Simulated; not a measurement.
Single-point calculation, with input and output: Sn₉O₁₇ (part 1 of 2)

Sn₉O₁₇ (slab, 26 atoms in the cell), computed with DFT PBE+D3(BJ), scalar-relativistic, plane waves, PAW, no spin polarisation.

It belongs to a series of runs on one base structure; here: O vacancy.

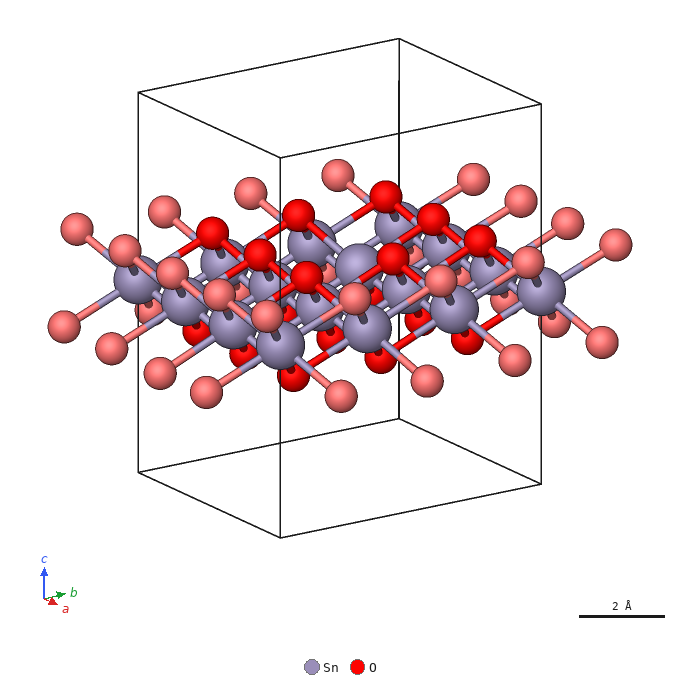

Figure 1. The structure as given in the input (ball-and-stick view of the cell of the calculation, with the vacuum cut short, seen slightly off an axis; neighbours outside the cell are drawn fainter). An atom can appear more than once, as a periodic image.

**Key numbers**

```csv
quantity,value
outcome,converged
electrons treated,228
free energy,−63861.0237 eV
"work function, top face",5.70 eV
"work function, bottom face",5.90 eV
Fermi energy,−2.392 eV
gap on the k-point mesh,1.41 eV
work function (upper face),5.70 eV
largest force (length of the vector),0.023 eV/Å
hardware,"4 threads of Arm Neoverse V2, 24 GiB of memory available, shared host"
wall time,1.8 min (CPU time 6.9 min)
peak memory,5 GiB
```

**Remarks**

Warnings of the run: the exchange-correlation potential is rough where the density is thin.

**The input**
```yaml
crystal:
  lattice:
    - [9.643379938, 0.0, 0.0]
    - [-4.821689969, 8.3514120047, 0.0]
    - [0.0, 0.0, 20.032379828]
  atoms:
    - { symbol: Sn, position: [-0.0001292233, 0.0001292233, 0.5012196378] }
    - { symbol: Sn, position: [-0.0007144772, 0.3329760947, 0.4996719121] }
    - { symbol: Sn, position: [-0.0001292233, 0.66640822, 0.5012196378] }
    - { symbol: Sn, position: [0.33359178, 0.0001292233, 0.5012196378] }
    - { symbol: Sn, position: [0.3342992331, 0.3352651328, 0.4987267284] }
    - { symbol: Sn, position: [0.3342992331, 0.6657007669, 0.4987267284] }
    - { symbol: Sn, position: [0.6670239053, 0.0007144772, 0.4996719121] }
    - { symbol: Sn, position: [0.6670239053, 0.3329760947, 0.4996719121] }
    - { symbol: Sn, position: [0.6647348672, 0.6657007669, 0.4987267284] }
    - { symbol: O, position: [0.1118260727, 0.2243908241, 0.5511422929] }
    - { symbol: O, position: [0.1118260727, 0.5541019152, 0.5511422929] }
    - { symbol: O, position: [0.1111111111, 0.8888888889, 0.5517240486] }
    - { symbol: O, position: [0.4458980848, 0.2243908241, 0.5511422929] }
    - { symbol: O, position: [0.4458980848, 0.8881739273, 0.5511422929] }
    - { symbol: O, position: [0.7777777778, 0.2222222222, 0.5506093048] }
    - { symbol: O, position: [0.7756091759, 0.5541019152, 0.5511422929] }
    - { symbol: O, position: [0.7756091759, 0.8881739273, 0.5511422929] }
    - { symbol: O, position: [0.2224959415, 0.1116585496, 0.4505210107] }
    - { symbol: O, position: [0.2192087099, 0.4429376883, 0.4470924006] }
    - { symbol: O, position: [0.2224959415, 0.7775040585, 0.4505210107] }
    - { symbol: O, position: [0.5543109075, 0.1104887871, 0.4494626263] }
    - { symbol: O, position: [0.5570623117, 0.4429376883, 0.4470924006] }
    - { symbol: O, position: [0.5570623117, 0.7807912901, 0.4470924006] }
    - { symbol: O, position: [0.8895112129, 0.1104887871, 0.4494626263] }
    - { symbol: O, position: [0.8895112129, 0.4456890925, 0.4494626263] }
    - { symbol: O, position: [0.8883414504, 0.7775040585, 0.4505210107] }
basis:
  ecutwfc: 420.0
  fft_grid_basis: typed
kpoints:
  mp_grid: { grid: [9, 9, 1] }
hamiltonian:
  xc: pbe
  dispersion: d3bj
  pseudopotentials: { kind: paw }
scf:
  occupations: { method: gaussian, width: 0.05 }
output:
  forces: true
  eigenvalues: true
  band_densities:
    - { e_range: [-2.75, -1.95] }
    - { e_range: [-1.95, -1.35] }
    - { e_range: [-1.35, -1.0] }
    - { e_range: [-1.0, 0.0] }
    - { e_range: [0.0, 1.0] }
    - { e_range: [1.0, 1.35] }
    - { e_range: [1.35, 1.95] }
    - { e_range: [1.95, 2.55] }
  band_residual_tolerance: 1.0e-05
  write_potential: true
  elf: true
  write_density: true
  volumetric_format: npy
efield:
  axis: 3
  dipole_correction: true
  ramp_width: 0.04
checkpoint:
  read: start.run
  write: ck
  compress: false
  write_wavefunctions: false
  write_every: 100000
```

Launch command:
```bash
dft run input.yaml --threads 4 --pin off --max-ram 8847MiB --backend cpu --events-out ev --progress --plain --runs-dir out
```

**What the program printed**
```
Warning: checkpoint.read: spin treatment differs: saved collinear, current unpolarized; the saved charge density seeds this run and the saved magnetisation is not carried: this deck is unpolarised; the saved density holds an absolute magnetisation of 6.0e-5 μB; saved orbitals and DFT+U occupations are not carried; the saved PAW projector densities are carried summed over spin
Engine: dft, aarch64-unknown-linux-gnu
Pseudopotentials: kind: paw
Pseudopotential: Sn, paw, valence charge 14, recommended cutoff 420 eV (normal), Sn.paw
Pseudopotential: O, paw, valence charge 6, recommended cutoff 420 eV (normal), O.paw
Functional definition: PBE
  parameter kappa = 0.804
  parameter beta = 0.06672455060314922
  exchange = pbe_x(kappa = kappa, mu = beta*pi^2/3)
  correlation = pbe_c(beta = beta)
Crystal: 26 atoms, lattice volume = 1613.325 Å³
Basis set: ecut = 420 eV, 31429 PW (Γ), exchange–correlation on 144×144×270 points (8 copies of the dense FFT grid, shifted against one another)
Bands: 140, of which v1, the nominal top of the filled ones, is band 114 counted from 1 (113 counted from 0)
Symmetry: 6 space group operations
Space group: P3m1 (ITA 156), of the structure as read, at distance tolerance 1.2e-4 Å
k-points: 12 of 81 (time reversal used)
Non-local potential: Sn, projectors of the file, l = 0: 2, l = 1: 2, l = 2: 2, l = 3: 2
Non-local potential: O, projectors of the file, l = 0: 2, l = 1: 2, l = 2: 1
PAW form: soft (Blöchl's): semilocal exchange-correlation on the pseudo side does not see the compensation charge
PAW one-centre angular grid: Sn, 590 points (default); XC on 64 Gauss nodes
PAW one-centre angular grid: O, 110 points (default); XC on 64 Gauss nodes
Initial density: read from a saved state, or passed on in memory by an earlier SCF of this step, an earlier step, the calling program or the single point that the run made first
Initial wavefunctions: pseudopotential atomic-orbital guess
Functional: x = pbe(κ = 0.804, μ = 0.2195149727645171), c = pbe(β = 0.06672455060314922)
iter 1 solved again at ethr=1.93e-7 eV; its pass at ethr=3.10e-3 eV (dr2=4.39e-4 eV) is discarded
SCF iter   1: F=—  HF=-63861.023782 eV  |F-HF|=—  |Δ(HF+E_count)|=         —  Δρ=1.03e-5  dr2=2.04e-6  ethr=1.93e-7  p=0.086 e·Å  D=9.61e-3 V/Å  ΔV_dip=-0.19 eV  dr2_dipole=7.74e-9  V_vac-E_F(+/−)=5.70/5.90 eV  ⟨swp⟩=6.8  Hψ=14205  notcnv=0
efield: sawtooth ramp at fractional position 0.9800 (handed on by an earlier solve), width 0.0400; the density the first Hamiltonian is built on has a dipole p = 0.086 e·Å; the dipole correction subtracts the counter field D = 9.61e-3 V/Å, which shifts the + side's vacuum level by -0.19 eV against the − side's; the planar-averaged density in the ramp window peaks in size at 2.6e-6 e/Å³
preconditioner: auto → Resta (q_TF=auto, 1.969 Å⁻¹)  ε∞=1.6  [insulator: Δε(μ)=1.415 eV  Ē_g=18.212 eV  σ=0.050 eV  W_gap=1.00  n_scr=186 (ndim 8)  ℏωp=14.0 eV  f_vac=0.755  D(μ)=0.00/eV (n_scr^D=0)  ε∞_Penn≈1.6  vacuum switching on, ρ_ref=2.4e-2 e/Å³]
SCF iter   2: F=—  HF=-63861.023696 eV  |F-HF|=—  |Δ(HF+E_count)|=   8.65e-5  Δρ=7.12e-6  dr2=6.84e-7  ethr=8.93e-10  p=0.086 e·Å  D=9.59e-3 V/Å  ΔV_dip=-0.19 eV  dr2_dipole=8.58e-9  V_vac-E_F(+/−)=5.70/5.90 eV  ⟨swp⟩=3.8  Hψ=4262  notcnv=0
SCF iter   3: F=—  HF=-63861.023695 eV  |F-HF|=—  |Δ(HF+E_count)|=   1.08e-7  Δρ=3.60e-6  dr2=1.56e-7  ethr=3.00e-10  p=0.086 e·Å  D=9.60e-3 V/Å  ΔV_dip=-0.19 eV  dr2_dipole=2.85e-9  V_vac-E_F(+/−)=5.70/5.90 eV  ⟨swp⟩=2.2  Hψ=2506  notcnv=0
SCF iter   4: F=-63861.023695 eV  HF=-63861.023695 eV  |F-HF|=3.12e-8  |Δ(HF+E_count)|=   1.61e-8  Δρ=1.68e-6  dr2=4.19e-8  ethr=4.39e-11  p=0.086 e·Å  D=9.60e-3 V/Å  ΔV_dip=-0.19 eV  dr2_dipole=6.53e-10  V_vac-E_F(+/−)=5.70/5.90 eV  ⟨swp⟩=41.2  Hψ=18249  notcnv=0
SCF 1 converged in 4 iterations: F = -63861.023695 eV  dr2 = 4.19e-8
  greatest PAW one-centre occupation: 0.996 electrons in one spin orbital (limit 2), on the Sn atom at site 1 (counted from 0), in its partial waves of l = 2
```

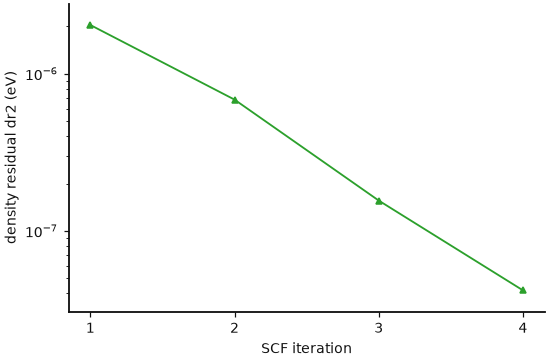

Figure 2. Convergence of the self-consistent field: density residual dr2 against the SCF iteration. The residual falls at every step.

```
WARN: The output density's exchange-correlation potential varies sharply where the density is thin. Do not read a vacuum level from v_tot or v_xc, or from such a field of the output density. On a cell that repeats whose density bears no net charge and no dipole along the vacuum's axis use v_es (v_loc + v_h of the components); under efield.dipole_correction with no amplitude use v_es + v_field, which holds any external_charges[].barrier, or the levels of the report's work_function block, which leave it out; under a non-zero efield.amplitude the vacuum is tilted and has no level; on a cell that repeats and bears such a dipole with no correction it is tilted too, and efield.dipole_correction with no amplitude gives each side of its ramp a level where efield: is served; in a cell that repeats whose density bears a net charge (total_charge, or a fill off its count) it is curved and has none; of a slab under crystal.periodic whose density bears no net charge use v_es, which has a level on each side, short of where the two are joined; of another it falls or rises all the way out and has none; of a slab beside external_charges read slab_vacuum_level instead, which it has where they leave it neutral. The grid or the basis barely resolves most such structure, and the values can differ between equally converged runs; as a rule a tighter scf.convergence.dr2_threshold does not remove it. Where the density itself ripples (under the LDA too) a higher basis.ecutwfc lessens it. The files hold the spikes' plane waves up to the density's cutoff. Files: v_tot_of_output_density and the like, and their columns of v_z.tsv (output.write_potential); v_xc_of_output_density and the like, and their columns of v_comp_z.tsv (output.write_potential_components). Measured: with its Gaussian average of σ = 0.25 Å subtracted twice, the exchange-correlation potential is over 0.1 eV at 359 of the grid points where the equally averaged density (valence and model cores) is under 1e-3 e/Å³, and 0.321 eV at the most among them, at an averaged density of 2.1e-7 e/Å³. The input density's (outcome.potential() and, of a run that writes arrays, v_tot and v_xc) is over 0.1 eV, so measured, at 374 points of its own thin density, 0.272 eV at the most. See output.write_potential in the manual, Limitations
SCF converged after 4 iterations
Free energy (F): -63861.023695 eV
Harris-Foulkes:  -63861.023695 eV  (|F-HF|=3.12e-8)
Internal energy: -63861.023695 eV  (E = F + TS)
E sigma→0 (E₀):  -63861.023695 eV
Fermi energy:    -2.391777 eV
Dipole field:    D = 0.009610 V/Å  (p = 0.085683 e·Å, saw-weighted, corrected)
Work function:   Φ+ = 5.7028 eV   Φ− = 5.8954 eV
Levels:          The Fermi level and band energies are counted from a zero that moves with the ramp; work functions are not
--- Per-component energies (eV) ---
  E_band       = -3654.069404
  E_kinetic    = 4664.362433
  E_local      = -154866.731839  (includes V_loc(G=0)·N_el)
  E_nonlocal   = 547.878915
  E_hartree    = 76185.579705
  E_xc         = -4671.351401
  E_vxc        = -2438.303509  (∫ρ·V_xc dr)
  E_paw        = -39996.263691  (= ΣΔE_a)
  E_vpaw       = -3932.535967  (= ΣTr[D̂ρ^β])
  E_aug_tail   = 0.040780  (compensation charges beyond the density's cutoff)
  E_efield     = 0.000412  (sawtooth field / dipole correction)
  E_vefield    = 0.061185  (∫n·V_field dr)
  E_ewald      = 54278.496432
  E_disp       = -3.035443  (pairwise vdW)
  E_smearing   = -0.000000  (= −TS)
  E_closure    = 0.000000  (closes the sum)
  Σ components = -63861.023695   (vs F -63861.023695, Δ=0.00e0)
--- Forces (eV/Å), atoms counted from 1 ---
  atom   1  Sn    -0.00644692     0.00372213     0.00430626
  atom   2  Sn     0.01550050     0.00894922     0.00551158
  atom   3  Sn    -0.00000000    -0.00744426     0.00430626
  atom   4  Sn     0.00644692     0.00372213     0.00430626
  atom   5  Sn     0.00000000    -0.00846484    -0.02103177
  atom   6  Sn    -0.00733077     0.00423242    -0.02103177
  atom   7  Sn    -0.00000000    -0.01789844     0.00551158
  atom   8  Sn    -0.01550050     0.00894922     0.00551158
  atom   9  Sn     0.00733077     0.00423242    -0.02103177
  atom  10  O     -0.01721796    -0.00606118     0.00404414
  atom  11  O     -0.01385812    -0.01188060     0.00404414
  atom  12  O      0.00000000    -0.00000000     0.01093006
  atom  13  O      0.01721796    -0.00606118     0.00404414
  atom  14  O      0.00335985     0.01794178     0.00404414
  atom  15  O     -0.00000000     0.00000000    -0.00043020
  atom  16  O      0.01385812    -0.01188060     0.00404414
  atom  17  O     -0.00335985     0.01794178     0.00404414
  atom  18  O     -0.00000000     0.02215886     0.00299480
  atom  19  O     -0.00755597    -0.00436244    -0.00699904
  atom  20  O      0.01919014    -0.01107943     0.00299480
  atom  21  O      0.00267108     0.00154215     0.00365161
  atom  22  O      0.00755597    -0.00436244    -0.00699904
  atom  23  O      0.00000000     0.00872488    -0.00699904
  atom  24  O     -0.00267108     0.00154215     0.00365161
  atom  25  O     -0.00000000    -0.00308430     0.00365161
  atom  26  O     -0.01919014    -0.01107943     0.00299480
  max |Σ_I F_I| component: 6.51e-5 eV/Å
--- Band table (eV; the first three rows and the last of 12) ---
```
